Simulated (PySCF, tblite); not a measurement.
# C₁₃H₁₀O: excited states

Wanted: excited states for C₁₃H₁₀O (`COC1=c2cc3c(cc2C=C1)=CC=C3`).

Programs: tblite 0.8.0 and PySCF 2.14.0, with routines of our own; each step states its level. All values are computed. Atoms count from 0.

### 1 The system as given

24 atoms, charge 0, multiplicity 1; geometry from: force field or distance geometry start.

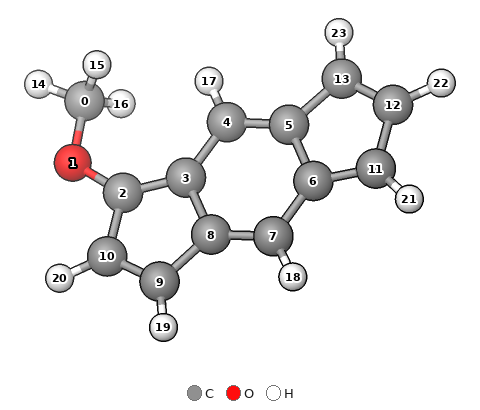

The starting geometry (carbon grey, oxygen red, hydrogen white).

### 2 Relaxing the molecule with GFN2-xTB

What the job is given:

```
{"job": {"kind": "relax", "xc": "GFN2-xTB", "basis": "xTB"}, "charge": 0, "multiplicity": 1}
C     -3.187700     1.397800     0.189100
O     -3.219500    -0.010500     0.221700
C     -2.022700    -0.679700     0.167900
C     -0.733300    -0.302200     0.051500
C     -0.048000     0.970600    -0.018600
C      1.288400     0.943400    -0.124900
C      2.018700    -0.329000    -0.142300
C      1.364500    -1.610100    -0.050100
C      0.022700    -1.593800     0.043200
C     -0.913600    -2.688200     0.144700
C     -2.133200    -2.134500     0.211300
C      3.315700    -0.022100    -0.240000
C      3.454800     1.433200    -0.283000
C      2.254500     2.015900    -0.224700
H     -4.234000     1.760400     0.256900
H     -2.656700     1.813000     1.059100
H     -2.783600     1.763900    -0.754700
H     -0.587700     1.901000    -0.013400
H      1.932600    -2.527900    -0.064000
H     -0.659600    -3.733900     0.158500
H     -3.070900    -2.654100     0.300200
H      4.147900    -0.704600    -0.280800
H      4.414900     1.947200    -0.363500
H      2.024100     3.063700    -0.236800
```

Launch:

```
OMP_NUM_THREADS=1 python excited_run.py task.json out
```

The driver reads the jobs from task.json and runs them one after another.

Output:

```text
step      E/eV     max force
  0   -1004.72018    2.681
  1   -1004.90378    1.064
  2   -1004.96233    0.520
  3   -1005.00966    0.453
  4   -1005.03754    0.306
  5   -1005.05140    0.210
  6   -1005.05841    0.167
  7   -1005.06299    0.129
  8   -1005.06553    0.096
  9   -1005.06659    0.071
 10   -1005.06710    0.059
 11   -1005.06752    0.047
 12   -1005.06796    0.045
 13   -1005.06832    0.039
 14   -1005.06855    0.031
 15   -1005.06870    0.024
 16   -1005.06880    0.022
 17   -1005.06887    0.016
 18   -1005.06891    0.015
 19   -1005.06895    0.017
 20   -1005.06899    0.015
 21   -1005.06903    0.011
 22   -1005.06905    0.008
```

Relaxation path:

```
step  energy from step 0 (eV)  largest force (eV/Å)
   0                   0.0000                2.6808
   1                  -0.1836                1.0636
   2                  -0.2421                0.5202
   3                  -0.2895                0.4532
   4                  -0.3174                0.3056
   5                  -0.3312                0.2105
   6                  -0.3382                0.1669
   7                  -0.3428                0.1293
   8                  -0.3453                0.0962
   9                  -0.3464                0.0708
  10                  -0.3469                0.0587
  11                  -0.3473                0.0471
  12                  -0.3478                0.0451
  13                  -0.3481                0.0392
  14                  -0.3484                0.0309
  15                  -0.3485                0.0242
  16                  -0.3486                0.0217
  17                  -0.3487                0.0165
  18                  -0.3487                0.0154
  19                  -0.3488                0.0171
  20                  -0.3488                0.0149
  21                  -0.3488                0.0114
  22                  -0.3489                0.0081
```

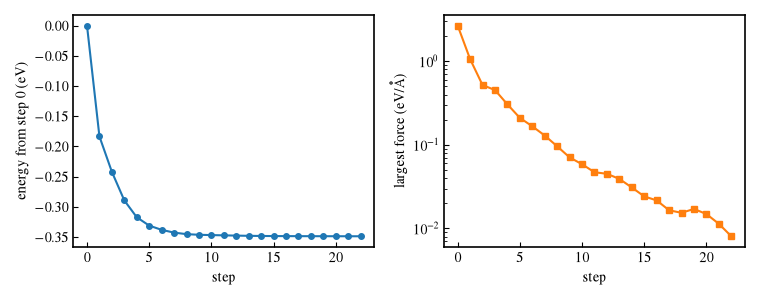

Energy and force, step by step.

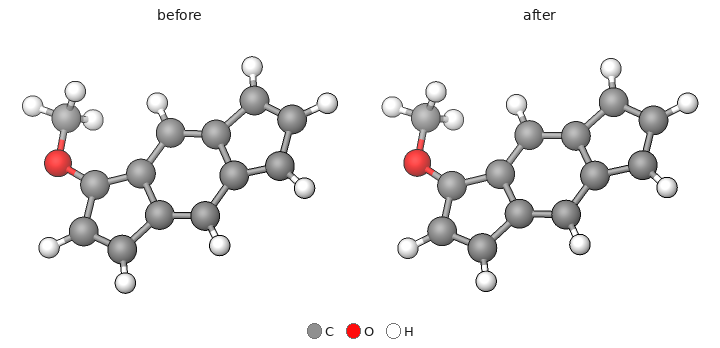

The geometry before (left) and after (right).

Close pairs (by a distance rule), those that changed most:

```
   bond  before (Å)  after (Å)  change (Å)
  C2–C3       1.349      1.416      +0.068
 C6–C11       1.336      1.399      +0.062
C11–C12       1.463      1.407      -0.055
  C3–C8       1.497      1.444      -0.052
  C3–C4       1.447      1.403      -0.044
  C6–C7       1.441      1.398      -0.044
C12–C13       1.336      1.378      +0.042
  O1–C2       1.372      1.335      -0.038
```

The final coordinates are the input of the step that follows.

### 3 Vibrational analysis with GFN2-xTB

What the job is given:

```
{"job": {"kind": "ir", "xc": "GFN2-xTB", "basis": "xTB"}, "charge": 0, "multiplicity": 1}
C     -3.202238     1.410159     0.192161
O     -3.240111     0.003030     0.230527
C     -2.107854    -0.700936     0.169982
C     -0.747995    -0.320578     0.061188
C     -0.079942     0.910194    -0.022602
C      1.293300     0.900823    -0.120838
C      2.044655    -0.331201    -0.138999
C      1.383817    -1.560029    -0.055637
C      0.011919    -1.548764     0.042696
C     -0.914763    -2.634118     0.141956
C     -2.179605    -2.124793     0.217440
C      3.397207     0.009330    -0.244148
C      3.500504     1.411843    -0.290848
C      2.240509     1.964069    -0.217916
H     -4.239286     1.737712     0.256717
H     -2.640161     1.812443     1.039607
H     -2.765550     1.767976    -0.744396
H     -0.601070     1.856126    -0.012001
H      1.934039    -2.490794    -0.068008
H     -0.642598    -3.673435     0.154293
H     -3.100919    -2.668472     0.300198
H      4.221227    -0.680748    -0.282612
H      4.423549     1.958013    -0.370634
H      1.999632     3.011914    -0.230571
```

Output:

```text
mode    cm-1     km/mol
  1      68.7      1.68
  2      97.3      0.36
  3     150.6      3.84
  4     175.3      0.69
  5     219.3      1.52
  6     264.4      0.04
  7     280.0      0.40
  8     289.1      2.39
  9     358.7      2.79
 10     381.5      1.55
 11     393.9      5.41
 12     424.6      0.46
 13     481.8      3.09
 14     536.6      1.87
 15     581.0     12.77
 16     614.2      6.38
 17     641.5      1.34
 18     645.2     52.29
 19     694.3      0.18
 20     737.6      0.97
 21     765.7     12.81
 22     775.3      8.86
 23     790.7     13.30
 24     805.9      7.90
 25     806.3      0.95
 26     833.5      0.60
 27     850.0      0.87
 28     864.0      4.92
 29     872.0      6.62
 30     887.4      0.48
 31     982.3     24.74
 32    1015.7      2.09
 33    1061.3      6.02
 34    1072.3     18.74
 35    1088.2      3.51
 36    1089.6      8.29
 37    1115.6      1.24
 38    1152.0     15.56
 39    1161.1     16.14
 40    1167.4      5.13
 41    1223.2      5.29
 42    1230.9    156.41
 43    1291.6     30.89
 44    1321.2      1.89
 45    1342.7      2.15
 46    1366.7    105.22
 47    1386.4    130.82
 48    1406.9     55.26
 49    1433.6    280.98
 50    1462.6      7.87
 51    1474.2     11.79
 52    1478.7     13.18
 53    1535.8    331.31
 54    1551.7    188.62
 55    1565.8    592.89
 56    1572.6     36.19
 57    2951.4     25.22
 58    2960.0     11.90
 59    3023.5     14.31
 60    3065.5     35.53
 61    3080.6     32.74
 62    3119.8      6.50
 63    3126.8     62.25
 64    3136.8     96.95
 65    3138.3     23.99
 66    3160.8     28.47
```

The strongest bands and the atoms that carry them (share of the mass-weighted mode):

```
cm⁻¹  km/mol                                  atoms
1231   156.4                                       
1367   105.2  C12 20 %, C2 16 %, C11 13 %, C10 13 %
1386   130.8  H14 20 %, H15 17 %, H16 17 %, C2 11 %
1434   281.0              C2 26 %, C3 14 %, C6 10 %
1536   331.3              C3 28 %, C2 17 %, C6 16 %
1552   188.6    C6 20 %, C9 16 %, C10 12 %, C4 11 %
1566   592.9     C7 22 %, C5 22 %, C8 15 %, C6 15 %
3137    97.0           H22 46 %, H23 27 %, H21 17 %
```

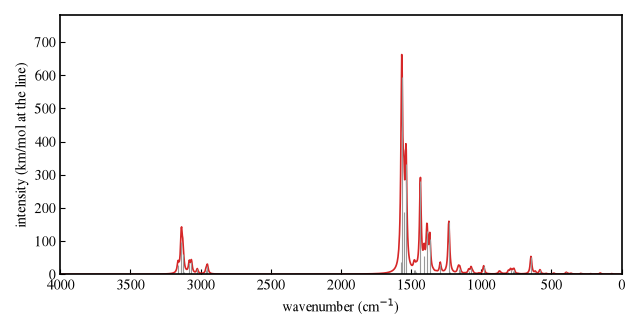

The infrared spectrum from these modes, unscaled. Lines are broadened to a width of 14 cm⁻¹ (Lorentzian).

### 4 Excited states: TDA B3LYP/def2-SVP

Settings changed since step 3:

```diff
@@ -1,2 +1,2 @@
-{"job": {"kind": "ir", "xc": "GFN2-xTB", "basis": "xTB"}, "charge": 0, "multiplicity": 1}
+{"job": {"kind": "states", "xc": "B3LYP", "basis": "def2-SVP", "tda": true, "soc": true, "nstates": 5, "ntriplets": 6, "nquad": 4}, "charge": 0, "multiplicity": 1}
 C     -3.202238     1.410159     0.192161
```

Method: TDA B3LYP/def2-SVP excited states, vertical, gas phase, spin-orbit mean-field couplings.

Output:

```text
coarse grid: 21408 points
cycle   1  E = -575.9027005276  dE =  2.780e+00  |g| = 6.719e-01  |ddm| = 6.650e+00
cycle   2  E = -575.5490606116  dE =  3.536e-01  |g| = 1.244e+00  |ddm| = 2.385e+00
cycle   3  E = -575.8857843591  dE = -3.367e-01  |g| = 6.100e-01  |ddm| = 2.091e+00
cycle   4  E = -576.0159357456  dE = -1.302e-01  |g| = 1.212e-01  |ddm| = 9.184e-01
cycle   5  E = -576.0191116923  dE = -3.176e-03  |g| = 5.892e-02  |ddm| = 1.870e-01
cycle   6  E = -576.0198643939  dE = -7.527e-04  |g| = 2.421e-02  |ddm| = 8.491e-02
cycle   7  E = -576.0200162544  dE = -1.519e-04  |g| = 5.350e-03  |ddm| = 3.339e-02
cycle   8  E = -576.0200241507  dE = -7.896e-06  |g| = 2.119e-03  |ddm| = 8.249e-03
final grid: 210632 points
cycle   9  E = -576.1401761893  dE = -8.880e-05  |g| = 6.638e-03  |ddm| = 1.026e-01
cycle  10  E = -576.1401645891  dE =  1.160e-05  |g| = 9.170e-03  |ddm| = 1.898e-02
cycle  11  E = -576.1401815323  dE = -1.694e-05  |g| = 4.469e-03  |ddm| = 1.444e-02
cycle  12  E = -576.1401879424  dE = -6.410e-06  |g| = 1.195e-03  |ddm| = 6.739e-03
cycle  13  E = -576.1401883842  dE = -4.418e-07  |g| = 2.447e-04  |ddm| = 1.770e-03
cycle  14  E = -576.1401883996  dE = -1.543e-08  |g| = 1.331e-04  |ddm| = 4.927e-04
cycle  15  E = -576.1401884044  dE = -4.823e-09  |g| = 4.009e-05  |ddm| = 2.018e-04
cycle  16  E = -576.1401884050  dE = -5.323e-10  |g| = 1.592e-05  |ddm| = 7.292e-05
converged SCF energy = -576.1401884050

Singlet excitations
state   eV       nm        f     d(h-e)  d(exc)  Lambda  PR(NTO)  |dmu|/D   mu/D   main configurations
  1   1.5176   817.0   0.00217   0.459   3.831   0.693   1.010    0.775    1.356   H->L 0.55, H-1->L 0.44
  2   3.0079   412.2   0.29209   0.514   3.852   0.682   1.762    0.102    2.142   H-1->L 0.39, H->L 0.30, H->L+1 0.19
  3   3.9359   315.0   0.02067   0.364   3.731   0.671   1.184    0.538    2.478   H->L+1 0.48, H-1->L+1 0.42
  4   4.2103   294.5   0.11272   0.551   4.115   0.720   1.346    0.790    1.304   H-2->L 0.83
  5   4.6740   265.3   0.02461   0.459   3.714   0.734   1.157                     H-3->L 0.91

Triplet excitations (Tamm-Dancoff)
state   eV     d(h-e)  d(exc)  Lambda  PR(NTO)   main configurations
  1   0.9515   0.586   3.924   0.695   1.013   H->L 0.82, H-1->L 0.17
  2   1.3036   0.387   3.802   0.690   1.012   H-1->L 0.82, H->L 0.17
  3   3.0315   0.148   3.613   0.711   1.751   H-2->L 0.68, H->L+1 0.23
  4   3.3677   0.375   3.680   0.691   1.896   H->L+1 0.45, H-2->L 0.27, H-1->L+1 0.16
  5   3.5111   0.207   3.445   0.705   1.992   H-3->L 0.53, H->L+1 0.26, H-1->L+1 0.18
  6   3.6941   0.171   3.649   0.691   1.847   H-1->L+1 0.59, H-3->L 0.34
S1 - T1 = 0.5662 eV

Spin-orbit couplings |<S|Hso|T>| (cm-1)
             T1       T2       T3       T4       T5       T6
S0        0.012    0.008    0.018    0.014    0.053    0.052
S1        0.008    0.003    0.007    0.006    0.016    0.014
S2        0.009    0.012    0.003    0.002    0.008    0.014
S3        0.017    0.006    0.006    0.005    0.004    0.005
S4        0.013    0.007    0.006    0.010    0.003    0.001
S5        0.009    0.017    0.008    0.007    0.001    0.008
T1 sublevels (cm-1): 0.000 0.000 0.000   radiative rates (1/s): 1.15e-07 5.83e-08 7.98e-06
```

It took 1.7 min on 1 thread of Arm Neoverse V2, shared host; peak memory 1 GiB.

Key values:

```
  quantity    value
S1 less T1  0.57 eV
```

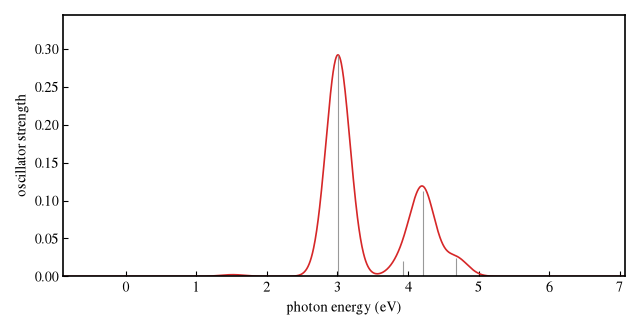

Absorption lines of the singlets. Lines are broadened to a width of 0.40 eV (Gaussian).

### 5 Excited states: TDA B3LYP/aug-pcseg-0

Settings changed since step 4:

```diff
@@ -1,2 +1,2 @@
-{"job": {"kind": "states", "xc": "B3LYP", "basis": "def2-SVP", "tda": true, "soc": true, "nstates": 5, "ntriplets": 6, "nquad": 4}, "charge": 0, "multiplicity": 1}
+{"job": {"kind": "states", "xc": "B3LYP", "basis": "aug-pcseg-0", "tda": true, "soc": true, "nstates": 5, "ntriplets": 6, "nquad": 4, "frozen_core": false}, "charge": 0, "multiplicity": 1}
 C     -3.202238     1.410159     0.192161
```

Level: TDA B3LYP/aug-pcseg-0 excited states, vertical, gas phase, spin-orbit mean-field couplings.

Output:

```text
coarse grid: 21408 points
cycle   1  E = -575.1530321220  dE =  2.893e+00  |g| = 5.205e-01  |ddm| = 2.670e+02
cycle   2  E = -574.8636252186  dE =  2.894e-01  |g| = 1.054e+00  |ddm| = 6.313e+01
cycle   3  E = -575.1522027733  dE = -2.886e-01  |g| = 4.602e-01  |ddm| = 4.218e+01
cycle   4  E = -575.2269414164  dE = -7.474e-02  |g| = 9.094e-02  |ddm| = 1.264e+01
cycle   5  E = -575.2287247417  dE = -1.783e-03  |g| = 4.585e-02  |ddm| = 5.268e+00
cycle   6  E = -575.2291975109  dE = -4.728e-04  |g| = 1.671e-02  |ddm| = 2.169e+00
cycle   7  E = -575.2292718271  dE = -7.432e-05  |g| = 3.542e-03  |ddm| = 7.062e-01
cycle   8  E = -575.2292756984  dE = -3.871e-06  |g| = 1.614e-03  |ddm| = 1.522e-01
final grid: 210632 points
cycle   9  E = -575.1395599462  dE = -6.261e-05  |g| = 4.474e-03  |ddm| = 5.605e+00
cycle  10  E = -575.1395555693  dE =  4.377e-06  |g| = 5.884e-03  |ddm| = 5.234e-01
cycle  11  E = -575.1395622645  dE = -6.695e-06  |g| = 2.951e-03  |ddm| = 1.808e-01
cycle  12  E = -575.1395651901  dE = -2.926e-06  |g| = 6.943e-04  |ddm| = 9.948e-02
cycle  13  E = -575.1395653397  dE = -1.497e-07  |g| = 2.423e-04  |ddm| = 2.414e-02
cycle  14  E = -575.1395653574  dE = -1.770e-08  |g| = 8.131e-05  |ddm| = 8.314e-03
cycle  15  E = -575.1395653594  dE = -1.936e-09  |g| = 2.213e-05  |ddm| = 4.695e-03
cycle  16  E = -575.1395653596  dE = -1.892e-10  |g| = 8.828e-06  |ddm| = 9.175e-04
converged SCF energy = -575.1395653596

Singlet excitations
state   eV       nm        f     d(h-e)  d(exc)  Lambda  PR(NTO)  |dmu|/D   mu/D   main configurations
  1   1.5488   800.5   0.00209   0.443   3.872   0.688   1.011    0.753    1.145   H->L 0.56, H-1->L 0.43
  2   3.0537   406.0   0.32311   0.471   3.909   0.671   1.742    0.139    1.822   H-1->L 0.40, H->L 0.29, H->L+1 0.19
  3   3.9693   312.4   0.02893   0.367   3.834   0.656   1.188    0.514    2.190   H->L+1 0.47, H-1->L+1 0.42
  4   4.2314   293.0   0.12147   0.519   4.181   0.716   1.358    0.755    0.968   H-2->L 0.82
  5   4.5631   271.7   0.00044   3.871   6.030   0.153   1.002                     H->L+2 0.98

Triplet excitations (Tamm-Dancoff)
state   eV     d(h-e)  d(exc)  Lambda  PR(NTO)   main configurations
  1   1.0003   0.544   3.960   0.690   1.012   H->L 0.83, H-1->L 0.16
  2   1.3639   0.373   3.848   0.685   1.010   H-1->L 0.84, H->L 0.16
  3   3.0847   0.148   3.700   0.708   1.656   H-2->L 0.72, H->L+1 0.20
  4   3.4310   0.332   3.782   0.676   1.755   H->L+1 0.55, H-2->L 0.24, H-1->L+1 0.13
  5   3.5840   0.241   3.467   0.698   1.989   H-3->L 0.54, H-1->L+1 0.24, H->L+1 0.19
  6   3.7673   0.145   3.713   0.683   1.898   H-1->L+1 0.57, H-3->L 0.37
S1 - T1 = 0.5485 eV

Spin-orbit couplings |<S|Hso|T>| (cm-1)
             T1       T2       T3       T4       T5       T6
S0        0.086    0.200    0.058    0.123    0.062    0.133
S1        0.013    0.003    0.003    0.007    0.016    0.017
S2        0.010    0.011    0.017    0.007    0.010    0.006
S3        0.030    0.007    0.005    0.005    0.008    0.012
S4        0.045    0.018    0.004    0.008    0.007    0.006
S5        0.466    0.193    0.208    0.220    0.106    0.127
T1 sublevels (cm-1): 0.000 0.000 0.000   radiative rates (1/s): 1.79e-06 2.81e-07 0.000131
```

Run time: 94 s. Hardware: 1 thread of Arm Neoverse V2, shared host; peak memory 0.86 GiB.

From this job:

```
  quantity    value
S1 less T1  0.55 eV
```

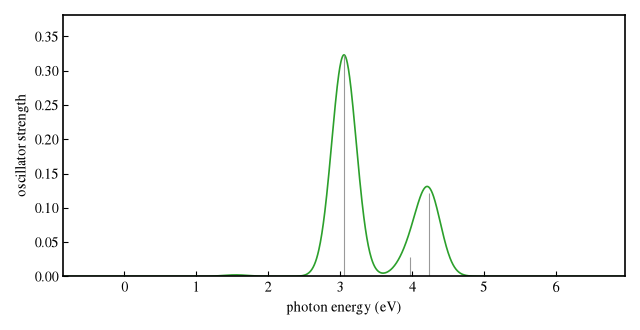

Absorption lines of the singlets. Lines are broadened to a width of 0.40 eV (Gaussian).

### 6 Excited states: TDA B3LYP/cc-pVDZ in toluene

Settings changed since step 5:

```diff
@@ -1,2 +1,2 @@
-{"job": {"kind": "states", "xc": "B3LYP", "basis": "aug-pcseg-0", "tda": true, "soc": true, "nstates": 5, "ntriplets": 6, "nquad": 4, "frozen_core": false}, "charge": 0, "multiplicity": 1}
+{"job": {"kind": "states", "xc": "B3LYP", "basis": "cc-pVDZ", "tda": true, "soc": true, "nstates": 1, "ntriplets": 6, "nquad": 4, "solvent": "toluene", "scf": {"guess": "huckel"}}, "charge": 0, "multiplicity": 1}
 C     -3.202238     1.410159     0.192161
```

With the program's defaults for keys left out, this is: TDA B3LYP/cc-pVDZ excited states, vertical, IEF-PCM toluene (non-equilibrium response), spin-orbit mean-field couplings.

Output:

```text
final grid: 210632 points
cycle   1  E = -572.2372534953  dE = -9.786e-01  |g| = 4.070e+00  |ddm| = 1.535e+01
cycle   2  E = -561.8942329805  dE =  1.034e+01  |g| = 6.889e+00  |ddm| = 5.366e+01
cycle   3  E = -575.5542608727  dE = -1.366e+01  |g| = 1.976e+00  |ddm| = 5.303e+01
cycle   4  E = -576.0965177438  dE = -5.423e-01  |g| = 1.290e+00  |ddm| = 4.874e+00
cycle   5  E = -576.4091790133  dE = -3.127e-01  |g| = 7.156e-01  |ddm| = 2.780e+00
cycle   6  E = -576.5662885449  dE = -1.571e-01  |g| = 2.794e-01  |ddm| = 1.651e+00
cycle   7  E = -576.5861513321  dE = -1.986e-02  |g| = 1.415e-01  |ddm| = 6.308e-01
cycle   8  E = -576.5912975785  dE = -5.146e-03  |g| = 3.832e-02  |ddm| = 2.588e-01
cycle   9  E = -576.5917023834  dE = -4.048e-04  |g| = 1.046e-02  |ddm| = 7.343e-02
cycle  10  E = -576.5917250632  dE = -2.268e-05  |g| = 4.123e-03  |ddm| = 2.022e-02
cycle  11  E = -576.5917288689  dE = -3.806e-06  |g| = 1.100e-03  |ddm| = 7.235e-03
cycle  12  E = -576.5917291729  dE = -3.041e-07  |g| = 3.859e-04  |ddm| = 2.102e-03
cycle  13  E = -576.5917292111  dE = -3.816e-08  |g| = 9.389e-05  |ddm| = 7.594e-04
cycle  14  E = -576.5917292142  dE = -3.056e-09  |g| = 6.315e-05  |ddm| = 3.100e-04
cycle  15  E = -576.5917292154  dE = -1.276e-09  |g| = 1.488e-05  |ddm| = 1.212e-04
cycle  16  E = -576.5917292156  dE = -1.448e-10  |g| = 1.442e-05  |ddm| = 7.916e-05
converged SCF energy = -576.5917292156

Singlet excitations
state   eV       nm        f     d(h-e)  d(exc)  Lambda  PR(NTO)  |dmu|/D   mu/D   main configurations
  1   1.5398   805.2   0.00355   0.501   3.836   0.694   1.009    1.045    1.646   H->L 0.52, H-1->L 0.47

Triplet excitations (Tamm-Dancoff)
state   eV     d(h-e)  d(exc)  Lambda  PR(NTO)   main configurations
  1   0.9770   0.635   3.930   0.705   1.013   H->L 0.84, H-1->L 0.15
  2   1.3305   0.410   3.802   0.681   1.012   H-1->L 0.84, H->L 0.15
  3   3.0593   0.149   3.603   0.707   1.800   H-2->L 0.66, H->L+1 0.24
  4   3.3849   0.369   3.699   0.690   1.913   H->L+1 0.44, H-2->L 0.29, H-1->L+1 0.16
  5   3.5232   0.246   3.442   0.702   2.015   H-3->L 0.48, H->L+1 0.26, H-1->L+1 0.21
  6   3.6927   0.182   3.645   0.698   1.939   H-1->L+1 0.54, H-3->L 0.39
S1 - T1 = 0.5627 eV

Spin-orbit couplings |<S|Hso|T>| (cm-1)
             T1       T2       T3       T4       T5       T6
S0        0.008    0.005    0.017    0.013    0.038    0.029
S1        0.007    0.002    0.006    0.006    0.014    0.014
T1 sublevels (cm-1): 0.000 0.000 0.000   radiative rates (1/s): 9.87e-08 5.47e-07 2.97e-06
```

Wall time 2 min (1 thread of Arm Neoverse V2, shared host); peak memory 1.1 GiB.

From this job:

```
  quantity    value
S1 less T1  0.56 eV
```

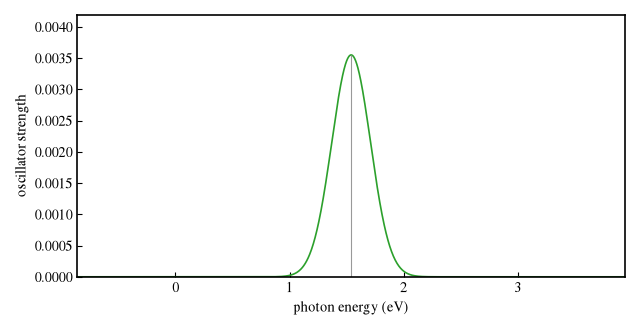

Absorption lines of the singlets. Lines are broadened to a width of 0.40 eV (Gaussian).

(Part 1 of 2 ends here.)
